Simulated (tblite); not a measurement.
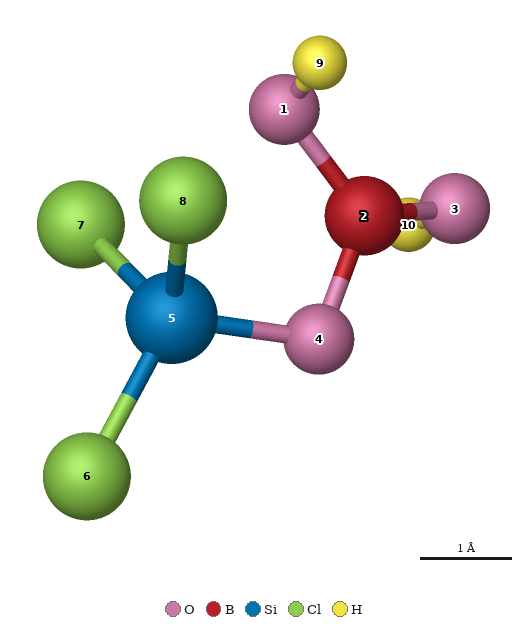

**Figure 1.** The structure as given in the input (ball-and-stick view, seen at a tilt; atoms are numbered from 1 in the order of the input). Bond lengths as drawn: B–O 1.46 to 1.49 Å, Cl–Si 2.07 to 2.10 Å, H–O 0.97 to 1.02 Å and O–Si 1.73 Å.

## Geometry relaxation of BSiH₂Cl₃O₃ (part 1 of 2)

System: BSiH₂Cl₃O₃.
Method: GFN2-xTB geometry optimisation, gas phase (tblite 0.8.0).

### The input
```
{"job": {"kind": "relax", "xc": "GFN2-xTB", "basis": "xTB"}, "charge": 0, "multiplicity": 1}
O     -0.862496     0.904145     0.689267
B     -0.926501     0.206153    -0.628306
O     -2.209247    -0.315021    -1.102386
O      0.276824    -0.509379    -1.120065
Si     1.439893    -0.351186     0.145868
Cl     3.271646    -1.197420    -0.305957
Cl     0.556645    -1.118997     1.879429
Cl     1.688668     1.708942     0.439023
H     -0.923155     1.857170     0.526042
H     -2.342357    -1.197444    -0.618148
```

The first line tells a small driver script what to run in tblite; the rest is the geometry in Å.

Launched with:
```bash
OMP_NUM_THREADS=1 python <driver script> task.json out
```

### The program's output
```
step      E/eV     max force
  0    -817.74305    3.796
  1    -818.39163    2.805
  2    -818.86897    2.265
  3    -818.96764    0.763
  4    -819.01753    0.585
  5    -819.11755    0.720
  6    -819.16583    0.761
  7    -819.26985    0.701
  8    -819.32946    0.652
  9    -819.36247    0.444
 10    -819.38992    0.496
 11    -819.43200    0.726
 12    -819.52006    1.060
 13    -819.60285    1.855
 14    -819.74375    1.253
 15    -819.91491    1.442
 16    -819.96792    1.406
 17    -820.07793    1.088
 18    -820.15946    1.062
 19    -820.20865    0.921
 20    -820.24214    0.756
 21    -820.26083    0.589
 22    -820.28043    0.422
 23    -820.30860    0.440
 24    -820.32274    0.348
 25    -820.33201    0.242
 26    -820.33703    0.319
 27    -820.34229    0.241
 28    -820.34696    0.200
 29    -820.35134    0.218
 30    -820.35483    0.142
 31    -820.35693    0.179
 32    -820.35888    0.142
 33    -820.36034    0.130
 34    -820.36187    0.124
 35    -820.36328    0.110
 36    -820.36436    0.130
 37    -820.36534    0.111
 38    -820.36635    0.121
 39    -820.36724    0.106
 40    -820.36796    0.082
 41    -820.36847    0.069
 42    -820.36886    0.065
 43    -820.36924    0.054
 44    -820.36954    0.039
 45    -820.36972    0.033
 46    -820.36986    0.037
 47    -820.37003    0.045
 48    -820.37029    0.062
 49    -820.37055    0.054
 50    -820.37069    0.023
 51    -820.37073    0.012
 52    -820.37075    0.015
 53    -820.37077    0.018
 54    -820.37080    0.017
 55    -820.37082    0.013
 56    -820.37083    0.011
 57    -820.37085    0.009
 58    -820.37086    0.010
 59    -820.37087    0.008
 60    -820.37087    0.010
 61    -820.37088    0.011
 62    -820.37090    0.011
 63    -820.37092    0.013
 64    -820.37094    0.014
 65    -820.37096    0.011
 66    -820.37098    0.010
 67    -820.37099    0.015
 68    -820.37103    0.027
 69    -820.37109    0.041
 70    -820.37122    0.051
 71    -820.37137    0.043
 72    -820.37148    0.024
 73    -820.37153    0.015
 74    -820.37154    0.014
 75    -820.37157    0.020
 76    -820.37164    0.029
 77    -820.37174    0.034
 78    -820.37184    0.026
 79    -820.37188    0.011
 80    -820.37190    0.008
 81    -820.37191    0.009
 82    -820.37193    0.013
 83    -820.37198    0.025
 84    -820.37211    0.044
 85    -820.37243    0.070
 86    -820.37294    0.086
 87    -820.37340    0.080
 88    -820.37410    0.069
 89    -820.37423    0.085
 90    -820.37464    0.058
 91    -820.37475    0.044
 92    -820.37506    0.030
 93    -820.37536    0.041
 94    -820.37556    0.040
 95    -820.37550    0.061
 96    -820.37572    0.029
 97    -820.37577    0.018
 98    -820.37586    0.020
 99    -820.37589    0.014
100    -820.37591    0.009
101    -820.37592    0.008
```

### Trajectory as extended XYZ (Å, eV, eV/Å), 27 frames, from step=0 to step=101
```
10
Properties=species:S:1:pos:R:3:forces:R:3 step=0 energy=-817.74305
O    -0.8625    0.9041    0.6893   -0.5940  -0.4200  -3.7260
B    -0.9265    0.2062   -0.6283   -0.9840  -2.3360   0.8180
O    -2.2092   -0.3150   -1.1024    2.2980  -0.4560   1.9270
O     0.2768   -0.5094   -1.1201   -0.8300   2.1310   2.9300
Si    1.4399   -0.3512    0.1459   -0.1350   0.0900  -0.1330
Cl    3.2716   -1.1974   -0.3060   -1.2600   0.4240   0.1150
Cl    0.5566   -1.1190    1.8794    0.8670   0.0230  -0.9020
Cl    1.6887    1.7089    0.4390    0.6840  -0.8860  -0.2500
H    -0.9232    1.8572    0.5260   -0.1730  -0.4010   0.4470
H    -2.3424   -1.1974   -0.6181    0.1260   1.8310  -1.2270
10
Properties=species:S:1:pos:R:3:forces:R:3 step=4 energy=-819.01753
O    -0.9047    0.9049    0.5200   -0.2380   0.0860   0.0110
B    -0.9469    0.1118   -0.5680   -0.3280  -0.1550  -0.0970
O    -2.1353   -0.3171   -1.0542    0.1490  -0.1170  -0.0350
O     0.2639   -0.4267   -0.9745    0.1150  -0.1690   0.2510
Si    1.4377   -0.3284    0.1577    0.2060   0.2650   0.3690
Cl    3.1887   -1.1757   -0.3068   -0.3450  -0.0450  -0.1860
Cl    0.6192   -1.1250    1.8290    0.4100  -0.1930  -0.0100
Cl    1.7474    1.6582    0.4258    0.5800  -0.0100   0.0090
H    -0.9423    1.8456    0.5463   -0.2720   0.5160   0.0440
H    -2.3577   -1.1606   -0.6705   -0.2780  -0.1800  -0.3560
10
Properties=species:S:1:pos:R:3:forces:R:3 step=8 energy=-819.32946
O    -1.0080    1.0066    0.4559    0.1450   0.2440   0.0210
B    -0.9835    0.0733   -0.5333   -0.0070   0.4050   0.2530
O    -2.1203   -0.3847   -1.0807   -0.1330  -0.0450   0.1020
O     0.2737   -0.4497   -0.8137   -0.1930   0.2060   0.2170
Si    1.4783   -0.2334    0.2694   -0.0330  -0.3310  -0.3210
Cl    3.0713   -1.2164   -0.4060    0.1540  -0.1480  -0.2460
Cl    0.7917   -1.2178    1.8633    0.0830   0.0520   0.4970
Cl    2.0041    1.6873    0.4366   -0.0130   0.1050   0.1390
H    -1.0615    1.9593    0.5531   -0.2120  -0.5060  -0.3530
H    -2.4757   -1.2375   -0.8397    0.2090   0.0170  -0.3090
10
Properties=species:S:1:pos:R:3:forces:R:3 step=12 energy=-819.52006
O    -1.0188    1.0810    0.4580    0.0390   0.6240   0.4010
B    -1.0485    0.1303   -0.4660    0.0920  -1.0170  -0.2870
O    -2.1417   -0.3913   -1.0496   -0.4280   0.1310   0.2990
O     0.2172   -0.4180   -0.6603    0.2400  -0.3860  -0.1590
Si    1.5238   -0.2800    0.2813    0.1220   0.1430   0.5720
Cl    3.0421   -1.2926   -0.5610   -0.3150   0.1270   0.0200
Cl    0.9569   -1.2303    2.0349    0.3850   0.5140  -0.5850
Cl    2.1506    1.6942    0.4950   -0.3480  -0.9610  -0.0200
H    -1.2481    1.9963    0.4377   -0.5430   0.2430  -0.0780
H    -2.4637   -1.3026   -1.0655    0.7570   0.5810  -0.1630
10
Properties=species:S:1:pos:R:3:forces:R:3 step=16 energy=-819.96792
O    -1.0213    1.2038    0.4399    0.3530  -0.6810  -0.3070
B    -1.0691    0.0978   -0.3644   -0.0060   0.6200  -0.1190
O    -2.2083   -0.3489   -0.9646    0.7350   0.8610   0.8340
O     0.1972   -0.4335   -0.5291   -0.3210  -0.6900  -0.0370
Si    1.5665   -0.3411    0.3413   -0.3040  -0.3100  -0.6330
Cl    2.9614   -1.3344   -0.6981   -0.1470  -0.1240  -0.0500
Cl    1.1665   -1.1238    2.1049   -0.0380  -0.3810   0.6200
Cl    2.1766    1.5108    0.5494    0.2710   0.8590   0.0630
H    -1.5100    1.9945    0.2957   -0.8010   0.2850  -0.0560
H    -2.2896   -1.2382   -1.2702    0.2580  -0.4390  -0.3160
10
Properties=species:S:1:pos:R:3:forces:R:3 step=20 energy=-820.24214
O    -1.0677    1.3129    0.3462    0.3290   0.2970  -0.0020
B    -1.0588    0.1367   -0.3089    0.0240   0.1810  -0.0700
O    -2.1770   -0.3423   -0.8636   -0.2310  -0.4200  -0.5840
O     0.1388   -0.5445   -0.4040   -0.0800   0.2330   0.1850
Si    1.5620   -0.3900    0.3458    0.1230   0.1130   0.2860
Cl    2.8508   -1.3866   -0.8094   -0.1030  -0.1170  -0.0090
Cl    1.3483   -1.1152    2.2141    0.0200  -0.1480  -0.1140
Cl    2.2680    1.4803    0.5886   -0.1290   0.0180  -0.1590
H    -1.7612    1.9667    0.2185   -0.0400  -0.5080   0.0540
H    -2.1332   -1.1311   -1.4224    0.0860   0.3530   0.4140
10
Properties=species:S:1:pos:R:3:forces:R:3 step=24 energy=-820.32274
O    -1.0262    1.3754    0.2952   -0.0820  -0.2550  -0.1440
B    -1.0563    0.1685   -0.3142    0.1060   0.1250   0.0670
O    -2.1782   -0.3215   -0.8845    0.2130   0.2750  -0.0160
O     0.1200   -0.5362   -0.3312    0.1020   0.0550   0.0080
Si    1.5679   -0.3846    0.3809    0.0070  -0.0480  -0.1080
Cl    2.7903   -1.4185   -0.8298   -0.1230  -0.0230   0.0820
Cl    1.3945   -1.1491    2.2211    0.0230  -0.1540   0.0730
Cl    2.2615    1.4840    0.5623   -0.0560   0.0850  -0.0890
H    -1.8363    1.8732    0.2233   -0.1770   0.1170   0.0760
H    -2.0673   -1.1042   -1.4182   -0.0140  -0.1770   0.0520
10
Properties=species:S:1:pos:R:3:forces:R:3 step=28 energy=-820.34696
O    -1.0315    1.3881    0.2665    0.0280   0.0480   0.1290
B    -1.0348    0.1827   -0.3295   -0.0410   0.0510  -0.0250
O    -2.1483   -0.2949   -0.9177    0.0430  -0.0560  -0.1060
O     0.1355   -0.5217   -0.3146    0.0020   0.0310  -0.0580
Si    1.5786   -0.3672    0.3950   -0.0380  -0.0300   0.0970
Cl    2.7518   -1.4335   -0.8104    0.1290  -0.1280  -0.0830
Cl    1.4008   -1.2061    2.2126    0.0620   0.0320  -0.0160
Cl    2.2562    1.5135    0.5265   -0.0670  -0.0450   0.0020
H    -1.8646    1.8530    0.2619   -0.1410   0.0830  -0.0330
H    -2.0737   -1.1268   -1.3856    0.0240   0.0150   0.0920
10
Properties=species:S:1:pos:R:3:forces:R:3 step=32 energy=-820.35888
O    -1.0465    1.3959    0.2938   -0.1380   0.0170  -0.0280
B    -1.0279    0.2038   -0.3352   -0.0160   0.0280   0.0340
O    -2.1320   -0.2769   -0.9398    0.0200  -0.0520  -0.0390
O     0.1418   -0.5075   -0.3342   -0.0160   0.0470   0.0510
Si    1.5795   -0.3883    0.3949    0.0400  -0.0260  -0.0860
Cl    2.7697   -1.4597   -0.8121   -0.0400   0.0070   0.0740
Cl    1.4091   -1.2071    2.2190    0.0350  -0.0030  -0.0360
Cl    2.2173    1.5057    0.5189    0.0150  -0.0280   0.0070
H    -1.8883    1.8549    0.2583    0.0800  -0.0310   0.0070
H    -2.0526   -1.1338   -1.3589    0.0210   0.0410   0.0160
10
Properties=species:S:1:pos:R:3:forces:R:3 step=36 energy=-820.36436
O    -1.0862    1.4260    0.2805    0.0500  -0.1050   0.0580
B    -1.0357    0.2211   -0.3202   -0.0340  -0.0120  -0.0690
O    -2.1153   -0.2769   -0.9564   -0.0520   0.0350   0.0090
O     0.1335   -0.4864   -0.2854   -0.0120   0.0120   0.0110
Si    1.5923   -0.3997    0.3972   -0.0040   0.0250   0.0250
Cl    2.7425   -1.4901   -0.8238   -0.0130  -0.0090   0.0160
Cl    1.4684   -1.2195    2.2253    0.0170  -0.0130  -0.0300
Cl    2.2363    1.4903    0.5178    0.0520   0.0140  -0.0040
H    -1.9405    1.8526    0.2467   -0.0640   0.0660  -0.0370
H    -2.0253   -1.1304   -1.3770    0.0610  -0.0120   0.0210
10
Properties=species:S:1:pos:R:3:forces:R:3 step=40 energy=-820.36796
O    -1.1177    1.4230    0.2922   -0.0480   0.0310   0.0120
B    -1.0495    0.2258   -0.3209    0.0070   0.0040   0.0620
O    -2.1186   -0.2806   -0.9685    0.0290   0.0040  -0.0160
O     0.1278   -0.4695   -0.2604   -0.0170  -0.0030  -0.0350
Si    1.5979   -0.3970    0.3998   -0.0530   0.0280  -0.0020
Cl    2.7284   -1.5065   -0.8247   -0.0280   0.0140  -0.0070
Cl    1.5044   -1.2290    2.2216   -0.0080  -0.0150   0.0140
Cl    2.2688    1.4849    0.5198    0.0260  -0.0030  -0.0180
H    -1.9637    1.8700    0.2310    0.0600  -0.0530  -0.0210
H    -2.0079   -1.1340   -1.3852    0.0330  -0.0060   0.0120
10
Properties=species:S:1:pos:R:3:forces:R:3 step=44 energy=-820.36954
O    -1.1323    1.4291    0.2982    0.0260  -0.0190   0.0210
B    -1.0544    0.2320   -0.3121   -0.0040  -0.0040  -0.0010
O    -2.1122   -0.2773   -0.9766    0.0200  -0.0100  -0.0010
O     0.1206   -0.4643   -0.2505    0.0140   0.0110   0.0130
Si    1.5925   -0.3939    0.4029    0.0230  -0.0210   0.0090
Cl    2.7090   -1.5141   -0.8270   -0.0250   0.0180  -0.0180
Cl    1.5236   -1.2375    2.2219   -0.0300   0.0120   0.0020
Cl    2.2847    1.4803    0.5141    0.0030  -0.0030  -0.0130
H    -1.9804    1.8645    0.2187   -0.0280   0.0260  -0.0060
H    -1.9811   -1.1319   -1.3848    0.0010  -0.0090  -0.0060
```

The GFN2-xTB geometry optimisation behind this (10 atoms in its input) took 3.2 s of wall time on one thread of Arm Neoverse V1. The host was shared, so the time is rough.
